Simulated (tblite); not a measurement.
# Geometry relaxation of CH4F2GeO

System: CH4F2GeO, SMILES [CH3][Ge]([OH])([F])[F].
Method: GFN2-xTB geometry optimisation, gas phase (tblite 0.8.0).

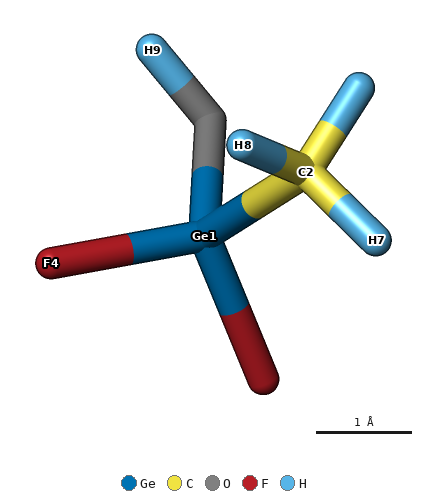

*The input geometry (stick view, seen at a tilt; atoms are numbered from 1 in the order of the input). Sticks mark near contacts.*

**Key numbers**

- outcome: converged
- total energy: −537.5074 eV
- hardware: 1 CPU thread, shared host
- peak memory: 0.18 GiB

**Input file**
```
{"job": {"kind": "relax", "xc": "GFN2-xTB", "basis": "xTB"}, "charge": 0, "multiplicity": 1}
Ge    -0.633707    -0.466012     0.047608
C      1.221939     0.116839    -0.067659
O     -1.653184     0.849861    -0.590535
F     -0.970501    -0.857451     1.707041
F     -0.965920    -1.896197    -0.929213
H      1.292644     1.036159    -0.644363
H      1.899225    -0.613121    -0.549360
H      1.628995     0.302284     0.959447
H     -1.800607     1.560581     0.069339
```

The first line tells a small driver script what to run in tblite; the rest is the geometry in Å.

Launch command:
```bash
OMP_NUM_THREADS=1 python <driver script> task.json out
```

**Log**
```
step      E/eV     max force
  0    -537.20483    1.545
  1    -537.27739    0.766
  2    -537.30857    0.477
  3    -537.32752    0.419
  4    -537.34806    0.490
  5    -537.36132    0.444
  6    -537.37119    0.309
  7    -537.37674    0.229
  8    -537.38168    0.266
  9    -537.38805    0.325
 10    -537.39366    0.269
 11    -537.39622    0.134
 12    -537.39717    0.106
 13    -537.39785    0.095
 14    -537.39900    0.156
 15    -537.40103    0.241
 16    -537.40380    0.264
 17    -537.40655    0.192
 18    -537.40868    0.126
 19    -537.41023    0.129
 20    -537.41191    0.150
 21    -537.41349    0.127
 22    -537.41444    0.075
 23    -537.41504    0.096
 24    -537.41567    0.084
 25    -537.41633    0.076
 26    -537.41700    0.092
 27    -537.41781    0.097
 28    -537.41915    0.153
 29    -537.42175    0.287
 30    -537.42575    0.392
 31    -537.42955    0.321
 32    -537.40655    1.473
 33    -537.43457    0.110
 34    -537.43576    0.097
 35    -537.43679    0.493
 36    -537.43888    0.110
 37    -537.44017    0.111
 38    -537.43501    1.113
 39    -537.44601    0.150
 40    -537.44901    0.105
 41    -537.42808    1.515
 42    -537.45235    0.115
 43    -537.45475    0.092
 44    -537.41921    1.823
 45    -537.45824    0.095
 46    -537.46076    0.113
 47    -537.41368    1.998
 48    -537.46470    0.113
 49    -537.46731    0.146
 50    -537.45947    1.195
 51    -537.47236    0.177
 52    -537.47441    0.227
 53    -537.47693    0.527
 54    -537.47889    0.295
 55    -537.48110    0.126
 56    -537.48433    0.102
 57    -537.48761    0.177
 58    -537.49000    0.162
 59    -537.49393    0.128
 60    -537.49618    0.159
 61    -537.49816    0.155
 62    -537.49855    0.400
 63    -537.50040    0.164
 64    -537.50093    0.148
 65    -537.50209    0.117
 66    -537.50287    0.121
 67    -537.50377    0.176
 68    -537.50438    0.151
 69    -537.50525    0.073
 70    -537.50589    0.076
 71    -537.50656    0.071
 72    -537.50677    0.092
 73    -537.50704    0.029
 74    -537.50713    0.027
 75    -537.50720    0.022
 76    -537.50723    0.019
 77    -537.50730    0.026
 78    -537.50736    0.027
 79    -537.50741    0.016
 80    -537.50742    0.011
 81    -537.50743    0.006
```

**Trajectory as extended XYZ (Å, eV, eV/Å), 28 frames, from step=0 to step=81**
```
9
Properties=species:S:1:pos:R:3:forces:R:3 step=0 energy=-537.20483
Ge   -0.6337   -0.4660    0.0476   -0.0340   0.4640  -0.9340
C     1.2219    0.1168   -0.0677    1.4400  -0.1540   0.5380
O    -1.6532    0.8499   -0.5905    0.0220  -0.0640   1.1810
F    -0.9705   -0.8575    1.7070   -0.3110  -0.0280   0.0280
F    -0.9659   -1.8962   -0.9292   -0.0800   0.4200   0.3730
H     1.2926    1.0362   -0.6444   -0.1310  -0.0230   0.0740
H     1.8992   -0.6131   -0.5494   -0.5220   0.2300   0.2670
H     1.6290    0.3023    0.9594   -0.4120  -0.1310  -0.8320
H    -1.8006    1.5606    0.0693    0.0280  -0.7140  -0.6950
9
Properties=species:S:1:pos:R:3:forces:R:3 step=3 energy=-537.32752
Ge   -0.6195   -0.4405    0.0085    0.3710  -0.0160   0.1940
C     1.2659    0.1189   -0.0607   -0.2160  -0.0050  -0.1600
O    -1.6523    0.8201   -0.5492   -0.2160  -0.2410   0.0450
F    -0.9901   -0.8566    1.6988   -0.1560   0.0850  -0.3460
F    -0.9736   -1.8704   -0.9086   -0.1220   0.2160   0.1130
H     1.2895    1.0335   -0.6378    0.1260   0.1540  -0.0490
H     1.8857   -0.6159   -0.5425    0.1730  -0.2460  -0.0870
H     1.6188    0.2993    0.9398    0.1390   0.0460   0.2480
H    -1.8055    1.5446    0.0540   -0.1000   0.0070   0.0430
9
Properties=species:S:1:pos:R:3:forces:R:3 step=6 energy=-537.37119
Ge   -0.5767   -0.4256    0.0087   -0.2490  -0.0130   0.1820
C     1.2856    0.1213   -0.0703    0.1770   0.0100   0.0720
O    -1.6815    0.7717   -0.5151   -0.1880   0.0380  -0.0370
F    -1.0224   -0.8457    1.6502   -0.0390  -0.0020  -0.0410
F    -0.9943   -1.8275   -0.8819   -0.0500  -0.0310  -0.0570
H     1.3071    1.0466   -0.6383    0.2310  -0.0320  -0.0300
H     1.8949   -0.6409   -0.5451    0.0630   0.1100   0.0320
H     1.6281    0.3010    0.9463    0.1210  -0.0160  -0.1150
H    -1.8220    1.5321    0.0478   -0.0650  -0.0640  -0.0050
9
Properties=species:S:1:pos:R:3:forces:R:3 step=9 energy=-537.38805
Ge   -0.5860   -0.4190    0.0254    0.0640   0.1290  -0.2910
C     1.3030    0.1237   -0.0691   -0.1060   0.0160  -0.0340
O    -1.7177    0.7569   -0.5105   -0.0370  -0.0410   0.0090
F    -1.0418   -0.8441    1.6346   -0.0820  -0.0760   0.2620
F    -1.0084   -1.8162   -0.8799    0.0050  -0.0040  -0.0090
H     1.3464    1.0465   -0.6426    0.1150  -0.0640   0.0090
H     1.9098   -0.6383   -0.5435    0.0180   0.0040   0.0070
H     1.6526    0.3008    0.9405    0.1230   0.0090   0.0380
H    -1.8390    1.5225    0.0475   -0.0990   0.0260   0.0100
9
Properties=species:S:1:pos:R:3:forces:R:3 step=12 energy=-537.39717
Ge   -0.5883   -0.4055    0.0170    0.0370  -0.0080   0.0120
C     1.3121    0.1261   -0.0687    0.0090  -0.0050   0.0020
O    -1.7484    0.7446   -0.5049    0.0060   0.0290   0.0010
F    -1.0614   -0.8479    1.6414    0.0440   0.0140   0.0000
F    -1.0175   -1.8072   -0.8794    0.0500   0.0120  -0.0210
H     1.3849    1.0427   -0.6458    0.0110   0.0110  -0.0090
H     1.9200   -0.6371   -0.5412   -0.0530  -0.0670   0.0030
H     1.6793    0.3007    0.9372    0.0010  -0.0090   0.0150
H    -1.8618    1.5165    0.0466   -0.1030   0.0230  -0.0050
9
Properties=species:S:1:pos:R:3:forces:R:3 step=15 energy=-537.40103
Ge   -0.5805   -0.3996    0.0127   -0.1670   0.0630   0.1610
C     1.3163    0.1260   -0.0685    0.1020  -0.0100   0.0280
O    -1.7534    0.7476   -0.5019    0.0390   0.0200   0.0110
F    -1.0557   -0.8465    1.6473    0.0800   0.0390  -0.1140
F    -1.0062   -1.8014   -0.8846    0.0490   0.0180  -0.0250
H     1.3986    1.0421   -0.6479    0.0180  -0.0490   0.0120
H     1.9083   -0.6534   -0.5392   -0.0390   0.0190   0.0250
H     1.6873    0.2983    0.9397   -0.0340  -0.0280  -0.0790
H    -1.8958    1.5200    0.0447   -0.0490  -0.0720  -0.0190
9
Properties=species:S:1:pos:R:3:forces:R:3 step=18 energy=-537.40868
Ge   -0.5816   -0.3744    0.0233   -0.0170   0.0950  -0.0110
C     1.3323    0.1236   -0.0667   -0.0960  -0.0420  -0.0020
O    -1.7698    0.7539   -0.4959    0.0230  -0.0160  -0.0480
F    -1.0378   -0.8388    1.6472    0.0160   0.0110  -0.0060
F    -0.9761   -1.7811   -0.8986    0.0450   0.1080   0.0470
H     1.4438    1.0326   -0.6527    0.0000  -0.0860   0.0050
H     1.8828   -0.6882   -0.5320    0.0290   0.0500   0.0060
H     1.7106    0.2893    0.9376   -0.0140  -0.0250  -0.0270
H    -1.9853    1.5160    0.0399    0.0140  -0.0950   0.0360
9
Properties=species:S:1:pos:R:3:forces:R:3 step=21 energy=-537.41349
Ge   -0.5839   -0.3469    0.0300    0.1040  -0.0370  -0.0630
C     1.3308    0.1160   -0.0652   -0.0120   0.0010  -0.0090
O    -1.7770    0.7571   -0.5002   -0.0420   0.0440  -0.0790
F    -1.0241   -0.8314    1.6448   -0.0360   0.0150   0.0680
F    -0.9507   -1.7515   -0.8999    0.0090   0.0460   0.0170
H     1.4697    1.0149   -0.6557   -0.0250   0.0150  -0.0410
H     1.8708   -0.7030   -0.5268    0.0160  -0.0360  -0.0180
H     1.7209    0.2796    0.9325   -0.0090  -0.0100   0.0600
H    -2.0376    1.4980    0.0428   -0.0050  -0.0380   0.0640
9
Properties=species:S:1:pos:R:3:forces:R:3 step=24 energy=-537.41567
Ge   -0.5790   -0.3369    0.0280   -0.0580   0.0230   0.0290
C     1.3315    0.1127   -0.0649    0.0830   0.0130   0.0000
O    -1.7793    0.7651   -0.5109    0.0350   0.0110   0.0020
F    -1.0190   -0.8252    1.6507   -0.0240   0.0520  -0.0250
F    -0.9367   -1.7361   -0.9005   -0.0200  -0.0500  -0.0360
H     1.4754    1.0076   -0.6610   -0.0040   0.0130  -0.0100
H     1.8650   -0.7127   -0.5258    0.0040  -0.0100   0.0050
H     1.7214    0.2738    0.9351   -0.0110   0.0010  -0.0060
H    -2.0604    1.4846    0.0516   -0.0050  -0.0550   0.0400
9
Properties=species:S:1:pos:R:3:forces:R:3 step=27 energy=-537.41781
Ge   -0.5788   -0.3256    0.0281    0.0220  -0.0210  -0.0430
C     1.3431    0.1118   -0.0657   -0.0900  -0.0180  -0.0090
O    -1.7800    0.7737   -0.5220    0.0720   0.0150   0.0630
F    -1.0240   -0.8093    1.6528   -0.0290   0.0590  -0.0360
F    -0.9301   -1.7282   -0.9058   -0.0150  -0.0350  -0.0080
H     1.4835    1.0038   -0.6687    0.0350  -0.0180   0.0390
H     1.8644   -0.7232   -0.5246    0.0100   0.0270   0.0210
H     1.7235    0.2693    0.9385    0.0270   0.0260  -0.0440
H    -2.0827    1.4606    0.0697   -0.0330  -0.0350   0.0170
9
Properties=species:S:1:pos:R:3:forces:R:3 step=30 energy=-537.42575
Ge   -0.5736   -0.2941    0.0160    0.2360  -0.2600  -0.1740
C     1.3641    0.1044   -0.0717   -0.2160  -0.0650   0.0160
O    -1.7571    0.8088   -0.5339   -0.0920   0.2740   0.1740
F    -1.0580   -0.7276    1.6402   -0.0220   0.0010   0.0330
F    -0.9181   -1.7146   -0.9265    0.0170   0.0730   0.1030
H     1.5230    0.9864   -0.6826    0.0440  -0.0100   0.0200
H     1.8682   -0.7499   -0.5128    0.0180   0.0290  -0.0110
H     1.7380    0.2637    0.9335    0.0370   0.0480  -0.0090
H    -2.1676    1.3559    0.1402   -0.0220  -0.0910  -0.1520
9
Properties=species:S:1:pos:R:3:forces:R:3 step=33 energy=-537.43457
Ge   -0.5657   -0.2983    0.0034   -0.0050  -0.0640  -0.0270
C     1.3576    0.0991   -0.0729    0.0500  -0.0220  -0.0110
O    -1.7390    0.8325   -0.5243    0.0470   0.0930  -0.0350
F    -1.0653   -0.6992    1.6346    0.0040  -0.0430   0.0090
F    -0.9129   -1.7167   -0.9317   -0.0100   0.0300   0.0700
H     1.5335    0.9802   -0.6813   -0.0100  -0.0200  -0.0210
H     1.8663   -0.7560   -0.5081    0.0260   0.0230  -0.0240
H     1.7416    0.2667    0.9275   -0.0220   0.0130   0.0300
H    -2.1972    1.3246    0.1552   -0.0790  -0.0100   0.0080
9
Properties=species:S:1:pos:R:3:forces:R:3 step=36 energy=-537.43888
Ge   -0.5625   -0.2951   -0.0056   -0.0320   0.0890   0.0550
C     1.3611    0.0936   -0.0749    0.0520   0.0010   0.0120
O    -1.7227    0.8613   -0.5223    0.0310   0.0810   0.0560
F    -1.0717   -0.6741    1.6316    0.0090  -0.0640  -0.0210
F    -0.9066   -1.7132   -0.9335   -0.0510  -0.0350   0.0300
H     1.5419    0.9714   -0.6857   -0.0080   0.0000  -0.0330
H     1.8674   -0.7638   -0.5060    0.0490  -0.0040  -0.0230
H     1.7416    0.2668    0.9267   -0.0290  -0.0030   0.0080
H    -2.2296    1.2860    0.1720   -0.0200  -0.0650  -0.0850
9
Properties=species:S:1:pos:R:3:forces:R:3 step=39 energy=-537.44601
Ge   -0.5604   -0.2752   -0.0055    0.0570   0.0290   0.0180
C     1.3719    0.0876   -0.0768   -0.0190   0.0160  -0.0160
O    -1.7124    0.8929   -0.5115    0.1270   0.0200  -0.0770
F    -1.0739   -0.6639    1.6243   -0.0050  -0.0640   0.0180
F    -0.9036   -1.7029   -0.9271   -0.0700  -0.0080   0.0310
H     1.5599    0.9593   -0.6941    0.0020   0.0140  -0.0150
H     1.8720   -0.7756   -0.5060    0.0150   0.0060   0.0200
H     1.7443    0.2648    0.9271    0.0020  -0.0090  -0.0130
H    -2.2789    1.2460    0.1719   -0.1080  -0.0040   0.0340
9
Properties=species:S:1:pos:R:3:forces:R:3 step=42 energy=-537.45235
Ge   -0.5560   -0.2604   -0.0058    0.0490  -0.0220   0.0110
C     1.3789    0.0831   -0.0793   -0.0280   0.0300  -0.0280
O    -1.6975    0.9239   -0.5000    0.1030   0.0360  -0.0380
F    -1.0750   -0.6602    1.6186   -0.0060  -0.0550   0.0260
F    -0.9058   -1.6969   -0.9186   -0.0800   0.0220   0.0290
H     1.5723    0.9503   -0.7010    0.0100   0.0310  -0.0070
H     1.8768   -0.7837   -0.5056   -0.0120   0.0090   0.0470
H     1.7448    0.2639    0.9266    0.0260  -0.0120  -0.0260
H    -2.3196    1.2130    0.1673   -0.0630  -0.0400  -0.0130
9
Properties=species:S:1:pos:R:3:forces:R:3 step=45 energy=-537.45824
Ge   -0.5518   -0.2534   -0.0058    0.0180  -0.0460   0.0150
C     1.3830    0.0813   -0.0824   -0.0210   0.0360  -0.0210
O    -1.6790    0.9505   -0.4884    0.0780   0.0330  -0.0020
F    -1.0773   -0.6635    1.6136    0.0000  -0.0430   0.0260
F    -0.9168   -1.6960   -0.9076   -0.0800   0.0460   0.0210
H     1.5779    0.9465   -0.7059    0.0120   0.0430  -0.0060
H     1.8837   -0.7858   -0.5047   -0.0280   0.0010   0.0510
H     1.7437    0.2650    0.9250    0.0410  -0.0080  -0.0310
H    -2.3447    1.1885    0.1585   -0.0210  -0.0610  -0.0530
9
Properties=species:S:1:pos:R:3:forces:R:3 step=48 energy=-537.46470
Ge   -0.5478   -0.2511   -0.0043   -0.0030  -0.0490   0.0210
C     1.3860    0.0817   -0.0860   -0.0100   0.0320  -0.0090
O    -1.6562    0.9754   -0.4755    0.0470   0.0240   0.0290
F    -1.0796   -0.6741    1.6088    0.0070  -0.0280   0.0300
F    -0.9359   -1.6964   -0.8934   -0.0730   0.0580   0.0030
H     1.5806    0.9465   -0.7103    0.0050   0.0380  -0.0030
H     1.8919   -0.7848   -0.5031   -0.0400  -0.0060   0.0400
H     1.7430    0.2675    0.9223    0.0500   0.0030  -0.0250
H    -2.3631    1.1683    0.1438    0.0160  -0.0720  -0.0850
9
Properties=species:S:1:pos:R:3:forces:R:3 step=51 energy=-537.47236
Ge   -0.5433   -0.2521    0.0004   -0.0070  -0.0380   0.0230
C     1.3888    0.0844   -0.0906    0.0000   0.0160   0.0100
O    -1.6234    1.0041   -0.4580   -0.0300   0.0130   0.0860
F    -1.0806   -0.6961    1.6043    0.0130   0.0000   0.0400
F    -0.9681   -1.6963   -0.8730   -0.0580   0.0620  -0.0310
H     1.5809    0.9501   -0.7153   -0.0100   0.0170   0.0010
H     1.9015   -0.7812   -0.5006   -0.0480  -0.0080   0.0150
H     1.7434    0.2723    0.9181    0.0550   0.0190  -0.0120
H    -2.3802    1.1478    0.1170    0.0830  -0.0810  -0.1340
9
Properties=species:S:1:pos:R:3:forces:R:3 step=54 energy=-537.47889
Ge   -0.5380   -0.2564    0.0103   -0.0050  -0.0200   0.0240
C     1.3912    0.0894   -0.0947    0.0140  -0.0100   0.0290
O    -1.5826    1.0330   -0.4351   -0.1750   0.0070   0.1660
F    -1.0774   -0.7309    1.6028    0.0190   0.0410   0.0540
F    -1.0137   -1.6920   -0.8491   -0.0320   0.0580  -0.0750
H     1.5782    0.9566   -0.7202   -0.0340  -0.0210   0.0050
H     1.9091   -0.7761   -0.4978   -0.0430  -0.0020  -0.0160
H     1.7481    0.2804    0.9125    0.0510   0.0330   0.0080
H    -2.3961    1.1290    0.0736    0.2040  -0.0850  -0.1950
9
Properties=species:S:1:pos:R:3:forces:R:3 step=57 energy=-537.48761
Ge   -0.5311   -0.2677    0.0381    0.0060   0.0040   0.0300
C     1.3923    0.0972   -0.0918    0.0210  -0.0400   0.0330
O    -1.5298    1.0526   -0.4009   -0.1320   0.0540   0.1040
F    -1.0573   -0.7864    1.6200    0.0140   0.0840   0.0500
F    -1.0867   -1.6649   -0.8340    0.0230   0.0200  -0.0980
H     1.5644    0.9635   -0.7243   -0.0640  -0.0650  -0.0060
H     1.9022   -0.7714   -0.4967    0.0220   0.0060  -0.0370
H     1.7716    0.2986    0.9054    0.0120   0.0080   0.0180
H    -2.4067    1.1113   -0.0135    0.0990  -0.0720  -0.0930
9
Properties=species:S:1:pos:R:3:forces:R:3 step=60 energy=-537.49618
Ge   -0.5251   -0.2643    0.0666   -0.0030   0.0010  -0.0150
C     1.3974    0.0917   -0.0790   -0.0020  -0.0260  -0.0390
O    -1.5100    1.0627   -0.3761   -0.0780   0.0790   0.1140
F    -1.0378   -0.7884    1.6524   -0.0090   0.0540   0.0050
F    -1.1265   -1.6142   -0.8574    0.0670  -0.0150  -0.0120
H     1.5465    0.9462   -0.7317   -0.0360  -0.0020  -0.0050
H     1.8904   -0.7777   -0.5024    0.0670  -0.0100   0.0410
H     1.8035    0.3127    0.9044   -0.0190  -0.0570  -0.0340
H    -2.4197    1.0642   -0.0745    0.0120  -0.0240  -0.0550
9
Properties=species:S:1:pos:R:3:forces:R:3 step=63 energy=-537.50040
Ge   -0.5248   -0.2480    0.0623   -0.0290   0.0110  -0.0140
C     1.4029    0.0804   -0.0786   -0.0110   0.0120  -0.0510
O    -1.5351    1.0681   -0.3689   -0.1090   0.0310   0.1180
F    -1.0422   -0.7486    1.6544   -0.0080   0.0030   0.0030
F    -1.0972   -1.6016   -0.8767    0.0360  -0.0160   0.0170
H     1.5556    0.9298   -0.7355    0.0030   0.0450  -0.0200
H     1.8943   -0.7910   -0.5011    0.0170  -0.0200   0.0590
H     1.8091    0.3043    0.9038   -0.0150  -0.0540  -0.0300
H    -2.4438    1.0397   -0.0574    0.1160  -0.0120  -0.0830
9
Properties=species:S:1:pos:R:3:forces:R:3 step=66 energy=-537.50287
Ge   -0.5281   -0.2448    0.0624    0.0260  -0.0150   0.0020
C     1.3999    0.0791   -0.0859    0.0040   0.0070   0.0120
O    -1.5343    1.0777   -0.3532   -0.0960   0.0230   0.0700
F    -1.0365   -0.7471    1.6573   -0.0120  -0.0040  -0.0060
F    -1.0868   -1.6045   -0.8777    0.0040   0.0090   0.0200
H     1.5533    0.9328   -0.7387    0.0260  -0.0250  -0.0120
H     1.8954   -0.7980   -0.4923   -0.0210   0.0150  -0.0250
H     1.8064    0.2954    0.8977   -0.0230   0.0080   0.0010
H    -2.4504    1.0423   -0.0673    0.0920  -0.0180  -0.0600
9
Properties=species:S:1:pos:R:3:forces:R:3 step=69 energy=-537.50525
Ge   -0.5250   -0.2402    0.0829    0.0030   0.0010  -0.0150
C     1.4017    0.0779   -0.0865    0.0080  -0.0090   0.0050
O    -1.5235    1.0925   -0.3188   -0.0450   0.0210   0.0530
F    -1.0243   -0.7617    1.6754   -0.0050  -0.0020  -0.0290
F    -1.1126   -1.5734   -0.8783    0.0130  -0.0190   0.0280
H     1.5477    0.9252   -0.7496    0.0300  -0.0240   0.0050
H     1.8929   -0.8025   -0.4903   -0.0300   0.0000  -0.0440
H     1.8214    0.2973    0.8900   -0.0220   0.0380   0.0220
H    -2.4593    1.0179   -0.1224    0.0480  -0.0070  -0.0260
9
Properties=species:S:1:pos:R:3:forces:R:3 step=72 energy=-537.50677
Ge   -0.5220   -0.2352    0.0967   -0.0350   0.0280  -0.0210
C     1.4041    0.0764   -0.0900    0.0000  -0.0030   0.0080
O    -1.5162    1.1110   -0.2749   -0.0660  -0.0100   0.0170
F    -1.0178   -0.7801    1.6800    0.0140  -0.0010  -0.0060
F    -1.1322   -1.5564   -0.8652    0.0080  -0.0220  -0.0030
H     1.5522    0.9167   -0.7605    0.0070   0.0100   0.0070
H     1.8902   -0.8058   -0.4955   -0.0270  -0.0200  -0.0050
H     1.8253    0.3032    0.8843    0.0070   0.0190   0.0070
H    -2.4647    1.0030   -0.1727    0.0920  -0.0010  -0.0030
9
Properties=species:S:1:pos:R:3:forces:R:3 step=75 energy=-537.50720
Ge   -0.5245   -0.2347    0.0910    0.0100   0.0000   0.0040
C     1.4024    0.0759   -0.0894    0.0010   0.0090   0.0000
O    -1.5185    1.1103   -0.2782    0.0020   0.0110  -0.0080
F    -1.0165   -0.7760    1.6768    0.0040  -0.0040  -0.0060
F    -1.1219   -1.5654   -0.8670   -0.0030   0.0000   0.0010
H     1.5545    0.9175   -0.7577    0.0060  -0.0010  -0.0010
H     1.8856   -0.8080   -0.4961   -0.0200   0.0010   0.0100
H     1.8220    0.3037    0.8859    0.0010  -0.0040  -0.0040
H    -2.4641    1.0095   -0.1630    0.0000  -0.0120   0.0040
9
Properties=species:S:1:pos:R:3:forces:R:3 step=78 energy=-537.50736
Ge   -0.5242   -0.2297    0.0914    0.0020  -0.0040  -0.0050
C     1.4028    0.0764   -0.0883   -0.0090   0.0020  -0.0090
O    -1.5222    1.1122   -0.2792   -0.0270  -0.0010   0.0030
F    -1.0131   -0.7750    1.6762   -0.0030  -0.0020   0.0000
F    -1.1182   -1.5619   -0.8683   -0.0010   0.0070   0.0050
H     1.5595    0.9151   -0.7584    0.0060   0.0090  -0.0070
H     1.8775   -0.8118   -0.4948    0.0020  -0.0030   0.0110
H     1.8242    0.3033    0.8860    0.0050  -0.0070   0.0030
H    -2.4675    1.0044   -0.1623    0.0240  -0.0020  -0.0020
9
Properties=species:S:1:pos:R:3:forces:R:3 step=81 energy=-537.50743
Ge   -0.5237   -0.2262    0.0915   -0.0050   0.0000  -0.0040
C     1.4036    0.0769   -0.0892   -0.0010  -0.0010   0.0010
O    -1.5257    1.1133   -0.2775    0.0000   0.0010   0.0000
F    -1.0136   -0.7738    1.6752    0.0010  -0.0010   0.0020
F    -1.1174   -1.5582   -0.8676   -0.0010   0.0010   0.0000
H     1.5643    0.9144   -0.7605    0.0020  -0.0010   0.0010
H     1.8752   -0.8143   -0.4928    0.0030   0.0000   0.0010
H     1.8262    0.3018    0.8853    0.0010   0.0020   0.0000
H    -2.4700    0.9989   -0.1623   -0.0010   0.0000   0.0010
```

The GFN2-xTB geometry optimisation behind this (9 atoms in its input) took 0.46 s (wall time) on one thread of AMD EPYC 9R45. The machine was shared, so the time is rough.
